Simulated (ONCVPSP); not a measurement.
Run report: Pm, pseudopotential generation

System: promethium (Pm, Z = 61), core [Kr] 4d10 5s2, reference valence 4f5 5p6 6s2, valence charge 13.
Method: ONCV potential, LDA (Perdew-Zunger), scalar-relativistic, made with ONCVPSP 4.0.1.

Results in brief:

- outcome: generated, with a ghost state
- cutoffs needed: 163 Ha and 191 Ha (the cutoffs at which the residual kinetic energy of the hardest occupied pseudo-wave falls to 1 and 0.1 mHa per electron)
- ghost test: GHOST(-) flagged for s at -889.8 eV, s at -225.1 eV, p at -302.5 eV, d at -64.5 eV; GHOST(+) flagged for s at 3.4 eV
- configuration tests: 3 of 4 tests not solved
- largest excitation error among the tests solved: +14 meV (all-electron minus pseudo) for 4f5 5p6 6s1
- clearest signs, in the scattering phases, of states that the all-electron atom lacks: s near 0.1 Ha
- range over which the phases arctan(r R′/R) at the test radius agree within 0.05 rad (a looser test near the poles than one of phase shifts): s: between about -1.5 and 0.0 Ha; p: up to about 0.1 Ha; d: up to about 1.0 Ha; f: over the whole range computed
- hardware: 1 CPU thread, shared host
- wall time: 4.3 s

Notes:

The potential has a bound ghost state, so it can't be used as it stands. Warnings of the program, in the generation or the tests: wellstate: moderately localized bound state found for n= 5 l= 2.

Input:
```
# ATOM AND REFERENCE CONFIGURATION
# atsym  z   nc   nv     iexc    psfile
  Pm 61.00   10    3        3      upf
#
#   n    l    f
    1    0    2.00
    2    0    2.00
    2    1    6.00
    3    0    2.00
    3    1    6.00
    3    2   10.00
    4    0    2.00
    4    1    6.00
    4    2   10.00
    5    0    2.00
    4    3    5.00
    5    1    6.00
    6    0    2.00
#
# PSEUDOPOTENTIAL AND OPTIMIZATION
# lmax
    3
#
#   l,   rc,      ep,       ncon, nbas, qcut
    0    3.85    0.00    4    9    1.90
    1    2.85    0.00    4    8    3.90
    2    2.90    0.08    4    7    3.10
    3    0.90    0.00    4    9   20.90
#
# LOCAL POTENTIAL
# lloc, lpopt,  rc(5),   dvloc0
    4    5    0.70    0.00
#
# VANDERBILT-KLEINMAN-BYLANDER PROJECTORs
# l, nproj, debl
    0    1    3.10
    1    1    0.80
    2    1    3.00
    3    2    3.60
#
# MODEL CORE CHARGE
# icmod, fcfact, rcfact
    0    0.00    0.00
#
# LOG DERIVATIVE ANALYSIS
# epsh1, epsh2, depsh
   -2.00    5.00    0.02
#
# OUTPUT GRID
# rlmax, drl
    6.00    0.01
#
# TEST CONFIGURATIONS
# ncnf
    4
# nvcnf
#   n    l    f
    3
    4    3    5.00
    5    1    6.00
    6    0    1.00
#
    3
    4    3    5.00
    5    1    6.00
    6    0    0.00
#
    3
    4    3    4.00
    5    1    6.00
    6    0    0.00
#
    4
    4    3    4.00
    5    1    6.00
    6    0    2.00
    5    2    1.00
#
```

Run as:
```bash
oncvpsp.x < Pm.dat > Pm.out
```

Log (extracts):
```
ONCVPSP  (Optimized Norm-Conservinng Vanderbilt PSeudopotential)
scalar-relativistic version 4.0.1

#   n    l    f        energy (Ha)
    1    0    2.00    -1.6529921E+03
    2    0    2.00    -2.6879489E+02
    2    1    6.00    -2.4015095E+02
    3    0    2.00    -5.8595661E+01
    3    1    6.00    -4.9601346E+01
    3    2   10.00    -3.7244525E+01
    4    0    2.00    -1.1632614E+01
    4    1    6.00    -8.6790166E+00
    4    2   10.00    -4.5069315E+00
    5    0    2.00    -1.5429044E+00
    4    3    5.00    -8.6119734E-02
    5    1    6.00    -8.3609982E-01
    6    0    2.00    -1.3534099E-01

Reference configufation results
  iterations    33
  all-electron total energy (Ha)   -1.00135183D+04

Begin loop to  construct optimized pseudo wave functions
and semi-local pseudopoentials for all angular momenta

Calculating optimized projector #   1

 for l=   0

    Fraction of norm inside rc  0.427621
    Optimizing pswf for qcut=   1.91 a_B^-1,  ecut=   1.82 Ha
    Residual kinetic energy error=  2.19D-04 Ha

    Energy error per electron        Cutoff
         Ha          eV             Ha
         0.01000     0.27211        0.75
         0.00100     0.02721        1.45
         0.00010     0.00272        2.76
         0.00001     0.00027       13.61

Calculating optimized projector #   1

 for l=   1

    Fraction of norm inside rc  0.953454
    Optimizing pswf for qcut=   3.91 a_B^-1,  ecut=   7.63 Ha
    Residual kinetic energy error=  2.14D-05 Ha

    Energy error per electron        Cutoff
         Ha          eV             Ha
         0.01000     0.27211        4.51
         0.00100     0.02721        5.82
         0.00010     0.00272        6.98
         0.00001     0.00027        9.63

WARNING wellstate: moderately localized bound state found for n= 5 l=  2
WARNING scattering state with energy  0.05000000
WARNING will be used for the first projector

   Wellstate for l =  2  n =  6
     eigenvalue =   0.0500
     asymptotic potential =   0.5500
     half-point radius = 23.9498

Calculating optimized projector #   1

 for l=   2

    Fraction of norm inside rc  0.082202
    Optimizing pswf for qcut=   3.10 a_B^-1,  ecut=   4.81 Ha
    Residual kinetic energy error=  8.41D-04 Ha

    Energy error per electron        Cutoff
         Ha          eV             Ha
         0.01000     0.27211        2.92
         0.00100     0.02721        4.78
         0.00010     0.00272       14.81
         0.00001     0.00027       19.90

   Wellstate for l =  3  n =  6
     eigenvalue =   3.5139
     asymptotic potential =   4.0139
     half-point radius =  2.7311

Calculating optimized projector #   1

 for l=   3

    Fraction of norm inside rc  0.513251
    Optimizing pswf for qcut=  20.89 a_B^-1,  ecut= 218.20 Ha
    Residual kinetic energy error=  7.01D-05 Ha

    Energy error per electron        Cutoff
         Ha          eV             Ha
         0.01000     0.27211      138.23
         0.00100     0.02721      162.83
         0.00010     0.00272      191.05

Calculating optimized projector #   2

 for l=   3

    Fraction of norm inside rc  0.058356
    Optimizing pswf for qcut=  20.89 a_B^-1,  ecut= 218.20 Ha
    Residual kinetic energy error=  2.61D-07 Ha

    Energy error per electron        Cutoff
         Ha          eV             Ha
         0.01000     0.27211      128.28
         0.00100     0.02721      156.77
         0.00010     0.00272      179.26
         0.00001     0.00027      196.55

Construct Vanderbilt / Kleinmman-Bylander projectors

B matrix Hermiticity error, ll=   3
   1   2   -6.8548E-04

  Orthonormal projector coefficients -2.0159E+01 -4.7762E+00

Pseudoatom total energy  -49.328183

Diagnostic tests using Vanderbilt-Kleinman-Bylander pseudopotentials
  1 or more projectors used as specified by nproj input data

   l    rcore       rmatch      e in        delta e   norm test  slope test

   0   3.8692791   3.9867588  -0.1353410  -0.0000001   0.9999999   1.0000050

   1   2.8518918   2.9384814  -0.8360998  -0.0000000   0.9999999   0.9999985

   2   2.9035345   2.9916921   0.0500000   0.0000001   1.0000003   1.0000003

   3   0.9043171   0.9317741  -0.0861197   0.0001322   1.0002566   1.0000774
   3   0.9043171   0.9317741   3.5138803  -0.0000770   1.0007565   1.0007565

 Testing for bound ghosts
   n   l    E NL Schr. Eq   E Basis Diag.   E Cutoff

       0                      -32.699029     17.43  WARNING - GHOST(-)
       0                       -8.271421     17.43  WARNING - GHOST(-)
   1   0       -0.135341       -0.134971     17.43

       1                      -11.116895     27.61  WARNING - GHOST(-)
   2   1       -0.836100       -0.835967     27.61

       2                       -2.369292     22.00  WARNING - GHOST(-)
   3   2       -0.071571       -0.068780     22.00

   4   3       -0.085988       -0.046561    602.66

 Testing for highly-localized positive-energy ghosts
       l    <radius>/rc     E Basis Diag.   E Cutoff

       0        0.715423        0.124438     17.43  WARNING - GHOST(+)

Test configuration 0

   n   l     f        eae           eps        diff
   1   0  2.0000-1652.99211041
   2   0  2.0000 -268.79488856
   2   1  6.0000 -240.15094910
   3   0  2.0000  -58.59566050
   3   1  6.0000  -49.60134602
   3   2 10.0000  -37.24452451
   4   0  2.0000  -11.63261427
   4   1  6.0000   -8.67901658
   4   2 10.0000   -4.50693150
   5   0  2.0000   -1.54290435
   4   3  5.0000   -0.08611973   -0.08598758    1.32D-04
   5   1  6.0000   -0.83609982   -0.83609985   -3.29D-08
   6   0  2.0000   -0.13534099   -0.13534114   -1.50D-07

    Total energies and differences
      AE_ref= -1.00135183D+04  AE_tst= -1.00135183D+04  dif=  0.00D+00
      PS_ref= -4.93281828D+01  PS_tst= -4.93281828D+01  dif=  1.14D-13
      PSP excitation error= -1.14D-13

Test configuration 1

   n   l     f        eae           eps        diff
   1   0  2.0000-1653.21671911
   2   0  2.0000 -269.01841000
   2   1  6.0000 -240.37460919
   3   0  2.0000  -58.81778177
   3   1  6.0000  -49.82349732
   3   2 10.0000  -37.46680855
   4   0  2.0000  -11.85529171
   4   1  6.0000   -8.90189278
   4   2 10.0000   -4.73013798
   5   0  2.0000   -1.76883673
   4   3  5.0000   -0.30958534   -0.30343362    6.15D-03
   5   1  6.0000   -1.06119863   -1.05708439    4.11D-03
   6   0  1.0000   -0.31494833   -0.31439946    5.49D-04

    Total energies and differences
      AE_ref= -1.00135183D+04  AE_tst= -1.00132948D+04  dif=  2.24D-01
      PS_ref= -4.93281828D+01  PS_tst= -4.91051538D+01  dif=  2.23D-01
      PSP excitation error=  5.08D-04

Test configuration 2

psatom: WARNING lschvkbb convergence error n,l,iter=   1   0  28
ea(ii),et,emin,emax -3.078780E-01 -3.157491E-01 -3.157491E-01 -3.157491E-01
run_config: WARNING for fully non-local PS atom, stg. 1
 WARNING no output for configuration 3

Test configuration 3

psatom: WARNING lschvkbb convergence error n,l,iter=   4   3   3
ea(ii),et,emin,emax -8.598758E-02 -9.458634E-02 -9.458634E-02 -9.458634E-02
run_config: WARNING for fully non-local PS atom, stg. 1
 WARNING no output for configuration 4

Test configuration 4

psatom: WARNING lschvkbb convergence error n,l,iter=   1   0  16
ea(ii),et,emin,emax -1.858235E-01 -1.905195E-01 -1.905195E-01 -1.905195E-01
run_config: WARNING for fully non-local PS atom, stg. 1
 WARNING no output for configuration 5
```

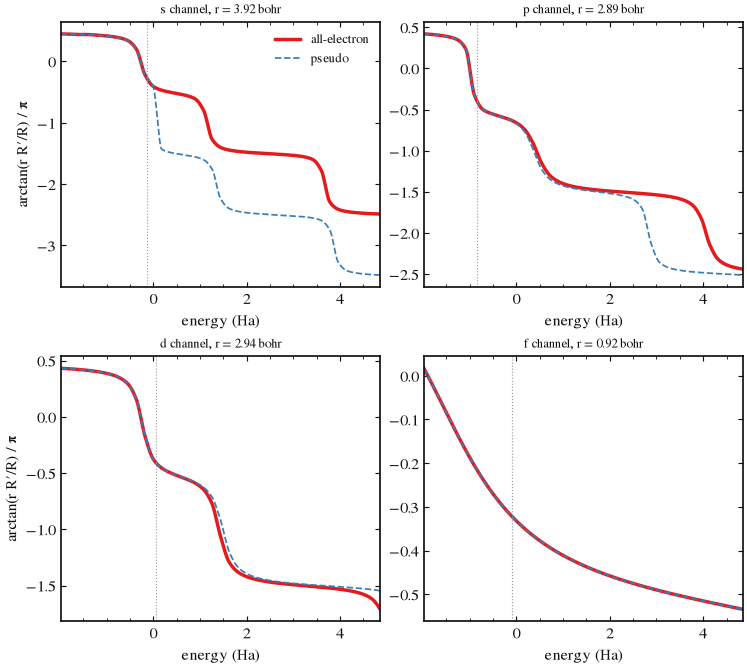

Unwrapped phase arctan(r R′/R) in units of π against energy, all-electron (solid) and pseudo (dashed); the pseudo phase is matched to the all-electron one at the reference energy. Here R(r) is the radial function. A near-vertical step is a level narrower than the spacing of the points behind the curves. The dotted line marks the reference energy of the channel.

- Ghost states: Going away from the reference energies, the phases part by more than π/2 in: s at about 0.1 Ha (above its reference energy, pseudo phase lower, at the flagged ghost); p at about 2.8 Ha (above its reference energy, pseudo phase lower). Such a step is either a state that only one of the two atoms has or an ordinary level shifted in energy. The separate test gives: GHOST(-) flagged for s at -889.8 eV, s at -225.1 eV, p at -302.5 eV, d at -64.5 eV; GHOST(+) flagged for s at 3.4 eV. The bound ghosts lie below the range of the plot.
- First channel to depart above its reference energy: the s channel: its phase error passes 0.05 rad 0.2 Ha above its reference energy, against 0.9 Ha for p.

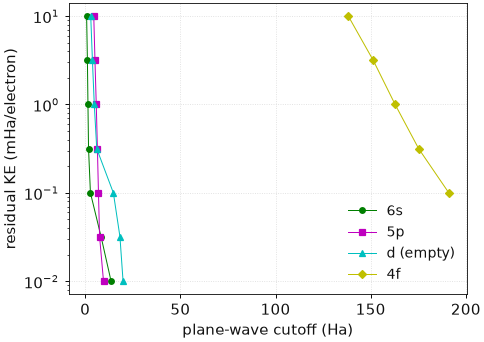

Residual kinetic energy of the pseudo-waves (the first of each channel, and further valence shells) beyond the plane-wave cutoff, as the generator prints it.

- Hardest wave at 1 mHa per electron: 4f, with rc = 0.90 bohr and qcut = 20.9 1/bohr. The optimisation minimises, but can't always remove, the kinetic energy above qcut²/2 = 218.4 Ha, and a larger rc would as a rule soften the wave at some cost in transferability.
- Cutoffs for the occupied states: 163 Ha for 1 mHa and 191 Ha for 0.1 mHa per electron. The first is set by 4f.
- Cutoffs for 1 mHa per electron: 4f: 163 Ha; 5p: 5.8 Ha; d (empty): 4.8 Ha; 6s: 1.5 Ha. The potential isn't sound: its ghost test gives GHOST(-) flagged for s at -889.8 eV, s at -225.1 eV, p at -302.5 eV, d at -64.5 eV; GHOST(+) flagged for s at 3.4 eV.

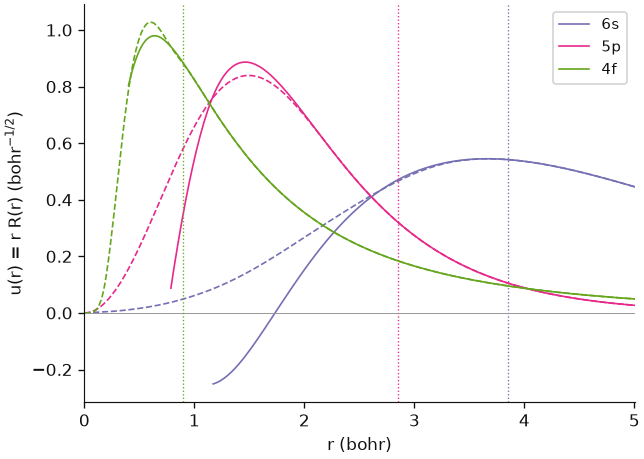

All-electron valence functions (solid) with their pseudo partners (dashed). Dotted lines mark the matching radii. The innermost oscillations of some all-electron curves aren't drawn. Pseudo-waves: 6s has no node; 5p has no node; 4f has no node.
